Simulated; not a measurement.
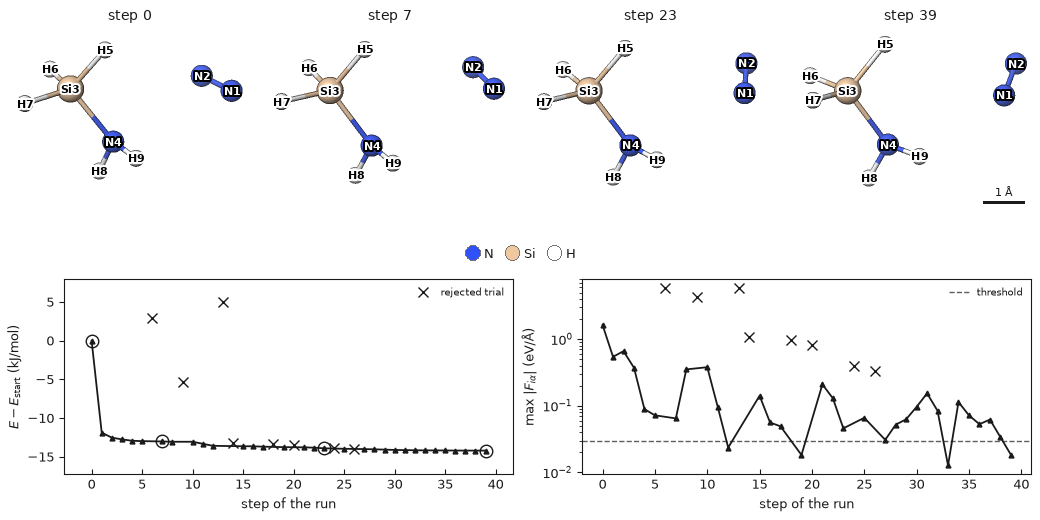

Frames of a relaxation of SiN₃H₅ (coarse preliminary run), marked on the history of the run. The picture is a ball-and-stick view, seen at a tilt.

Computed with an electronic-structure code, RKS PBE-D4/def2-SVP.

The input:
```yaml
crystal:
  periodic: [false, false, false]
  atoms:
    - {symbol: N, position_ang: [0.287600, -0.400700, -2.889800]}
    - {symbol: N, position_ang: [-0.212700, 0.476600, -2.456000]}
    - {symbol: Si, position_ang: [0.343800, 0.506700, 1.040600]}
    - {symbol: N, position_ang: [-0.563500, -0.678700, 0.176200]}
    - {symbol: H, position_ang: [1.551500, 0.706000, 0.242300]}
    - {symbol: H, position_ang: [-0.521300, 1.681100, 1.087000]}
    - {symbol: H, position_ang: [0.726700, 0.125000, 2.409200]}
    - {symbol: H, position_ang: [-1.505000, -0.877300, 0.474300]}
    - {symbol: H, position_ang: [-0.107200, -1.538700, -0.083900]}
basis:
  gaussian: {orbitals: def2-SVP}
hamiltonian: {xc: pbe, dispersion: d4}
relax: {f_tol: 0.03, max_steps: 250}
```

Launched with:
```bash
dft run in.yaml --threads 4 --pin off --events-out ev --progress --plain --max-ram 9574MiB
```

Describe the path.

The largest move after the best rigid fit is that of N2, 0.92 Å. Largest moves by element: N 0.92 Å, H 0.53 Å, Si 0.09 Å. Near-neighbour distances that change, for instance: Si3–H7 1.472 → 1.516 Å, Si3–H5 1.461 → 1.505 Å, Si3–N4 1.725 → 1.748 Å, N4–H8 1.007 → 1.024 Å. Bond angles that change, for instance: H5–Si3–H6 113.4° → 110.2°, N4–Si3–H5 104.8° → 107.5°, N4–Si3–H7 115.1° → 117.4°. Over 31 accepted moves (39 points after the start) the energy falls by 14.2 kJ/mol. The largest force component goes from 1.6 to 0.018 eV/Å. The line search rejected the trial steps at points 6, 9, 13, 14, 18, 20, 24, 26 of the run. The forces were under the threshold at step 12, but the run went on from there. From step 0 to 7: N2 moves most (0.38 Å), energy −13.0 kJ/mol. From step 7 to 23: N2 moves most (0.34 Å), energy −0.89 kJ/mol. From step 23 to 39: H6 moves most (0.37 Å), energy −0.30 kJ/mol.

```csv
step,"E − E(0), kJ/mol","largest force component, eV/Å",note
0,0.00,1.6290,
1,-11.87,0.5431,
2,-12.53,0.6604,
3,-12.75,0.3723,
4,-12.93,0.0890,
5,-12.97,0.0719,
6,2.98,5.8544,rejected
7,-13.02,0.0646,
8,-13.06,0.3516,
9,-5.40,4.2305,rejected
10,-13.06,0.3792,
12,-13.58,0.0236,
13,4.93,5.9343,rejected
15,-13.64,0.1414,
16,-13.64,0.0561,
18,-13.29,0.9844,rejected
19,-13.75,0.0182,
21,-13.78,0.2094,
22,-13.82,0.1293,
24,-13.86,0.3893,rejected
25,-13.97,0.0660,
27,-14.00,0.0308,
28,-14.03,0.0520,
30,-14.12,0.0964,
31,-14.13,0.1536,
33,-14.17,0.0127,
34,-14.17,0.1137,
36,-14.19,0.0529,
37,-14.20,0.0620,
39,-14.20,0.0185,
```

Limits of the set-up: the start holds two separate molecules, 2.9 Å apart at their closest, whose relative position is a soft coordinate.

The run behind this (9 atoms in its input) needed 13 s of wall time on 4 threads of AMD EPYC 9R45. The host was shared with other jobs. The program was a development build.
